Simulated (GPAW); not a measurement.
# What passes: disilanedithiol between two Pt chains

The transmission of disilanedithiol between two Pt chains, at zero bias (LDA in GPAW). The grey steps count the channels that the perfect lead has open at each energy, the most that could pass. Where they leave the plot they lie above its upper end. The atoms stand where they were built, without relaxation. Spin–orbit coupling is left out. Both spins are treated alike.

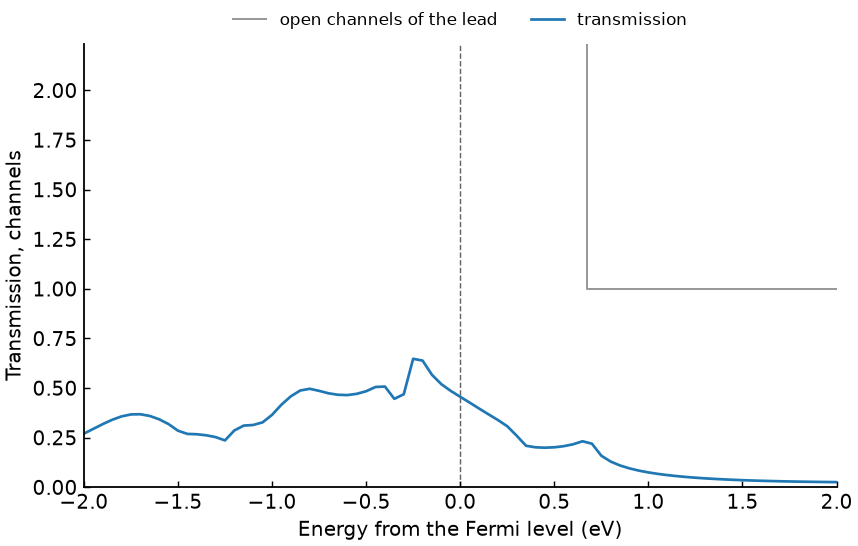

At the Fermi level the lead offers four channels for each spin, of which 0.456 gets through. That makes a conductance of 0.456 G₀ (G₀ = 2e²/h). The leads are straight, evenly spaced chains, which a free chain of such atoms needn't be. Semilocal functionals put molecular levels too close to the Fermi level, which as a rule makes such conductances too large.

Values given without a source come from calculations.

The run (GPAW, transmission, LDA, LCAO, SiH2Pt7S, 22 atoms, k-mesh 1×1×2, basis szp(dzp), transverse mesh 1×1) took 2.2 min on 2 threads of Intel Xeon 6975P-C (Granite Rapids), shared host.
